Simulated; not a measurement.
```sh
dft run in.yaml --threads 2 --pin off --events-out ev --progress --plain --max-ram 4352MiB
```

```yaml
crystal:
  periodic: [false, false, false]
  atoms:
    - {symbol: N, position_ang: [-0.635031, 0.683160, 0.113568]}
    - {symbol: C, position_ang: [0.590571, 0.638162, -0.174534]}
    - {symbol: S, position_ang: [-0.506587, -2.576602, 0.996013]}
    - {symbol: H, position_ang: [-0.274025, -2.313192, 2.294556]}
    - {symbol: H, position_ang: [-0.901720, -0.265302, 0.451973]}
    - {symbol: H, position_ang: [1.184345, -0.277828, -0.055767]}
    - {symbol: H, position_ang: [1.095754, 1.534322, -0.557202]}
basis:
  gaussian: {orbitals: "def2-TZVPPD.json"}
total_charge: -1
hamiltonian: {xc: r2scan, dispersion: d4}
```

Work out the structure from the coordinates.

The species is CH₄NS⁻. Judged by distances it falls into 2 fragments: CH3N, HS. The point group is C1. Coordination: 1 N bent; 1 C trigonal planar.

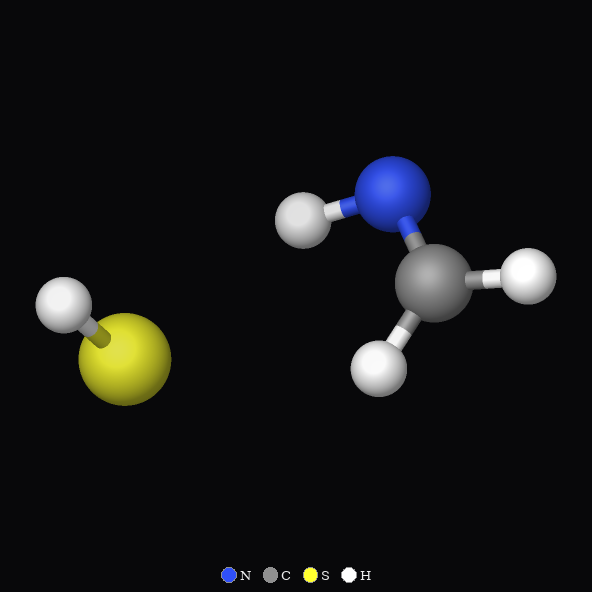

Time and hardware: the r2SCAN-D4/def2-TZVPPD run behind this (7 atoms in its input) needed 1.6 s (wall time) on 2 threads of Intel Xeon 6975P-C. The host was shared, and the program was a development build.
